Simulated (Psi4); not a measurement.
# Run report: P₂N₂, interaction calculation (part 1 of 2)

The run: interaction calculation of P₂N₂, SMILES N#P.N#P. Method and program: SCAN/cc-pVTZ, RKS, dispersion D4 (Psi4 1.11).

The geometry comes from this level: GFN2-xTB.

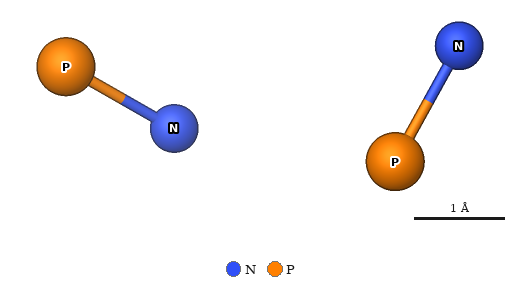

Fig. 1: The structure as given in the input (ball-and-stick view, seen on its broad side).

### Results in brief

```tsv
quantity	value
outcome	converged
basis functions	128
hardware	1 thread of Intel Xeon (Granite Rapids), 32 GiB of memory available, shared host
wall time	20 s
peak memory	1 GiB
```

### Input (n2p2.in)
```
memory 1.6 GB

molecule {
  0 1
  N     -0.465990     0.749660     0.269290
  P     -0.370980     0.870290     1.749040
  --
  0 1
  N      1.377390    -1.404580    -1.606700
  P     -0.075350    -1.115520    -1.533150
  symmetry c1
  no_reorient
  no_com
}

set {
  basis cc-pVTZ
  reference rks
}

e, wfn = energy('scan-d4', bsse_type='cp', return_wfn=True)
```

Run as:
```bash
psi4 n2p2.in n2p2.out -n 1
```

### The program's output
```
Psi4 1.11 release

  //>>>>>>>>>>>>>>>>>>>>>>>>>>>>>>>>>>>//
  //   ManyBody Setup: N-Body Levels 2 //
  //<<<<<<<<<<<<<<<<<<<<<<<<<<<<<<<<<<<//

    Model chemistry "(auto)" (§A):          3
        Number of 1-body computations:      2 (nocp: 0, cp: 2, vmfc_compute: 0)
        Number of 2-body computations:      1 (nocp: 0, cp: 1, vmfc_compute: 0)

    -----------------------------------------------------------------------
                               Psi4 1.11 release

    h
    h
    h

    -----------------------------------------------------------------------

    Memory:     1.5 GiB
    Threads:    1
                ecpint, einsums, f̶o̶r̶t̶e̶, gauxc, gcp, g̶d̶m̶a̶, geometric, g̶p̶u̶_̶d̶f̶c̶c̶,
                i̶n̶t̶e̶g̶r̶a̶t̶o̶r̶x̶x̶, i̶p̶i̶, libefp, m̶d̶i̶, m̶p̶2̶d̶, m̶r̶c̶c̶, ooo,
                o̶p̶e̶n̶f̶e̶r̶m̶i̶o̶n̶p̶s̶i̶4̶, pcmsolver, p̶s̶i̶4̶f̶o̶c̶k̶c̶i̶, p̶s̶i̶x̶a̶s̶,
                p̶y̶e̶i̶n̶s̶u̶m̶s̶, r̶e̶s̶p̶, s̶i̶m̶i̶n̶t̶, s̶n̶s̶m̶p̶2̶,
                v̶2̶r̶d̶m̶_̶c̶a̶s̶s̶c̶f̶

   => Loading Basis Set <=

    Name: CC-PVTZ
    Role: ORBITAL
    Keyword: BASIS

   => SCAN-D4(BJ,EEQ)ATM: Empirical Dispersion <=

        a1 =       0.629309
        a2 =       6.312840
       alp =      16.000000
        s6 =       1.000000
        s8 =       1.461261
        s9 =       1.000000
        ga =       3.000000
        gc =       2.000000
        wf =       6.000000

         ---------------------------------------------------------
                                   SCF
                              RKS Reference
                        1 Threads,   1525 MiB Core
         ---------------------------------------------------------

  ==> Geometry <==

    Molecular point group: c1
    Full point group: C1

    Geometry (in Bohr), charge = 0, multiplicity = 1:

       Center              X                  Y                   Z               Mass
    ------------   -----------------  -----------------  -----------------  -----------------
      Gh(N)          -0.880593477202     1.416652087211     0.508884348325    14.003074004430
      Gh(P)          -0.701050598022     1.644609749725     3.305206582471    30.973761998420
         N            2.602889867944    -2.654271521296    -3.036222965773    14.003074004430
         P           -0.142390863553    -2.108027287471    -2.897233609246    30.973761998420

  Running in c1 symmetry.

  Rotational constants: A =      0.64829  B =      0.05352  C =      0.05085 [cm^-1]
  Rotational constants: A =  19435.28240  B =   1604.45857  C =   1524.30610 [MHz]
  Nuclear repulsion =   37.465925567217177

  Charge       = 0
  Multiplicity = 1
  Electrons    = 22
  Nalpha       = 11
  Nbeta        = 11

  ==> Algorithm <==

  SCF Algorithm Type is DF.
  DIIS enabled.
  MOM disabled.
  Fractional occupation disabled.
  Guess Type is SAD.
  Energy threshold   = 1.00e-06
  Density threshold  = 1.00e-06
  Integral threshold = 1.00e-12

  ==> Primary Basis <==

  Basis Set: CC-PVTZ
    Blend: CC-PVTZ
    Number of shells: 44
    Number of basis functions: 128
    Number of Cartesian functions: 148
    Spherical Harmonics?: true
    Max angular momentum: 3

  ==> DFT Potential <==

   => LibXC <=

    Version 7.1.2

   => Composite Functional: SCAN-D4BJEEQATM <=

    Deriv               =              1
    GGA                 =           TRUE
    Meta                =           TRUE

    Exchange Hybrid     =          FALSE
    MP2 Hybrid          =          FALSE

   => Exchange Functionals <=

    1.0000   XC_MGGA_X_SCAN

   => Correlation Functionals <=

    1.0000   XC_MGGA_C_SCAN

   => LibXC Density Thresholds  <==

    XC_MGGA_C_SCAN:  1.00E-15
    XC_MGGA_X_SCAN:  1.00E-15

   => Molecular Quadrature <=

    Radial Scheme          =       TREUTLER
    Pruning Scheme         =           NONE
    Nuclear Scheme         =       TREUTLER

    Blocking Scheme        =         OCTREE
    BS radius alpha        =              1
    Pruning alpha          =              1
    Radial Points          =             75
    Spherical Points       =            302
    Total Points           =          85261
    Total Blocks           =            713
    Max Points             =            255
    Max Functions          =            128
    Weights Tolerance      =       1.00E-15

   => Loading Basis Set <=

    Name: (CC-PVTZ AUX)
    Role: JKFIT
    Keyword: DF_BASIS_SCF

  ==> Integral Setup <==

  DFHelper Memory: AOs need 0.053 GiB; user supplied 0.495 GiB.
  SCF_SUBTYPE=INCORE selected. In-core MEM_DF algorithm will be used.
  Using in-core AOs.

  ==> MemDFJK: Density-Fitted J/K Matrices <==

    J tasked:                   Yes
    K tasked:                    No
    wK tasked:                   No
    Memory [MiB]:               507
    Algorithm:                 Core
    Schwarz Cutoff:           1E-12
    Mask sparsity (%):       1.3916
    Fitting Condition:        1E-10

   => Auxiliary Basis Set <=

  Basis Set: (CC-PVTZ AUX)
    Blend: CC-PVTZ-JKFIT
    Number of shells: 124
    Number of basis functions: 400
    Number of Cartesian functions: 482
    Spherical Harmonics?: true
    Max angular momentum: 4

  Cached 100.0% of DFT collocation blocks in 0.622 [GiB].

  Minimum eigenvalue in the overlap matrix is 2.1993425275E-03.
  Reciprocal condition number of the overlap matrix is 5.4335508267E-04.
    Using symmetric orthogonalization.

  ==> Pre-Iterations <==

  SCF Guess: Superposition of Atomic Densities via on-the-fly atomic UHF (no occupation information).

   -------------------------
    Irrep   Nso     Nmo
   -------------------------
     A        128     128
   -------------------------
    Total     128     128
   -------------------------

  ==> Iterations <==

                           Total Energy        Delta E     RMS |[F,P]|

   @DF-RKS iter SAD:  -395.66581376623657   -3.95666e+02   0.00000e+00
   @DF-RKS iter   1:  -395.63558415872774    3.02296e-02   7.62508e-03 DIIS/ADIIS
   @DF-RKS iter   2:  -392.21402010003703    3.42156e+00   1.59983e-02 DIIS/ADIIS
   @DF-RKS iter   3:  -396.06630303607210   -3.85228e+00   1.45049e-03 DIIS/ADIIS
   @DF-RKS iter   4:  -396.07515036212249   -8.84733e-03   1.22493e-03 DIIS/ADIIS
   @DF-RKS iter   5:  -396.08782899929815   -1.26786e-02   4.03434e-04 DIIS/ADIIS
   @DF-RKS iter   6:  -396.08902170388529   -1.19270e-03   1.98149e-04 DIIS/ADIIS
   @DF-RKS iter   7:  -396.08934571215718   -3.24008e-04   2.27564e-05 DIIS
   @DF-RKS iter   8:  -396.08934985989248   -4.14774e-06   3.44991e-06 DIIS
   @DF-RKS iter   9:  -396.08934995953950   -9.96470e-08   3.35709e-07 DIIS
  Energy and wave function converged.

  ==> Post-Iterations <==

   Electrons on quadrature grid:
      Ntotal   =   21.9999998073 ; deviation = -1.927e-07

    Orbital Energies [Eh]
    ---------------------

    Doubly Occupied:

       1A    -76.849009     2A    -14.182151     3A     -6.527315
       4A     -4.672930     5A     -4.672921     6A     -4.662459
       7A     -0.823359     8A     -0.465849     9A     -0.315967
      10A     -0.315958    11A     -0.294623

    Virtual:

      12A     -0.114579    13A     -0.114295    14A      0.041355
      15A      0.103526    16A      0.176239    17A      0.190934
      18A      0.204511    19A      0.240220    20A      0.247824
      21A      0.262292    22A      0.287527    23A      0.321786
      24A      0.346890    25A      0.377497    26A      0.384201
      27A      0.459410    28A      0.467138    29A      0.488315
      30A      0.523965    31A      0.553740    32A      0.575579
      33A      0.648249    34A      0.704258    35A      0.708106
      36A      0.788897    37A      0.806034    38A      0.848209
      39A      0.850344    40A      0.879722    41A      0.907241
      42A      0.940243    43A      0.967734    44A      1.021531
      45A      1.044677    46A      1.185460    47A      1.203573
      48A      1.244031    49A      1.304094    50A      1.315234
      51A      1.346957    52A      1.397605    53A      1.402012
      54A      1.423272    55A      1.485724    56A      1.522030
      57A      1.542508    58A      1.678799    59A      1.690949
      60A      1.767965    61A      1.794105    62A      1.816832
      63A      1.840082    64A      1.847446    65A      1.884899
      66A      1.900735    67A      1.978921    68A      2.019570
      69A      2.020316    70A      2.036905    71A      2.059619
      72A      2.079029    73A      2.169646    74A      2.239202
      75A      2.242739    76A      2.267723    77A      2.390063
      78A      2.579565    79A      2.590327    80A      2.644618
      81A      2.741614    82A      2.745784    83A      2.841401
      84A      2.927807    85A      3.015108    86A      3.050768
      87A      3.084038    88A      3.104291    89A      3.140591
      90A      3.186828    91A      3.390669    92A      4.017800
      93A      4.018156    94A      4.100165    95A      4.124540
      96A      4.128189    97A      4.222654    98A      4.324182
      99A      4.331257   100A      4.532640   101A      4.620588
     102A      4.629012   103A      5.017069   104A      5.026211
     105A      5.149970   106A      5.152363   107A      5.225309
     108A      5.335128   109A      5.370147   110A      5.732403
     111A      5.792201   112A      5.842436   113A      6.690957
     114A      7.152462   115A      7.173700   116A      7.478069
     117A      7.516049   118A      7.767121   119A      7.796979
     120A      8.954042   121A      9.033034   122A      9.498646
     123A     10.869157   124A     20.804791   125A     20.835153
     126A     21.670484   127A     43.042726   128A    123.133218

    Final Occupation by Irrep:
              A
    DOCC [    11 ]
    NA   [    11 ]
    NB   [    11 ]

  @DF-RKS Final Energy:  -396.08934995953950

   => Energetics <=

    Nuclear Repulsion Energy =             37.4659255672171767
    One-Electron Energy =                -620.4237631705241256
    Two-Electron Energy =                 216.9149856965905769
    DFT Exchange-Correlation Energy =     -30.0464043374490899
    Empirical Dispersion Energy =          -0.0000937153740471
    VV10 Nonlocal Energy =                  0.0000000000000000
    Total Energy =                       -396.0893499595395042

Computation Completed

Properties will be evaluated at   0.000000,   0.000000,   0.000000 [a0]

Properties computed using the SCF density matrix

 Multipole Moments:

 ------------------------------------------------------------------------------------
     Multipole            Electronic (a.u.)      Nuclear  (a.u.)        Total (a.u.)
 ------------------------------------------------------------------------------------

 L = 1.  Multiply by 2.5417464519 to convert [e a0] to [Debye]
 Dipole X            :        -17.1042807           16.0843661           -1.0199146
 Dipole Y            :         50.4025366          -50.2003100            0.2022267
 Dipole Z            :         64.7620225          -64.7120649            0.0499576
 Magnitude           :                                                    1.0409693

 ------------------------------------------------------------------------------------

	total time  =          6 seconds =       0.10 minutes

    Psi4 run time: 0:00:05.88
```
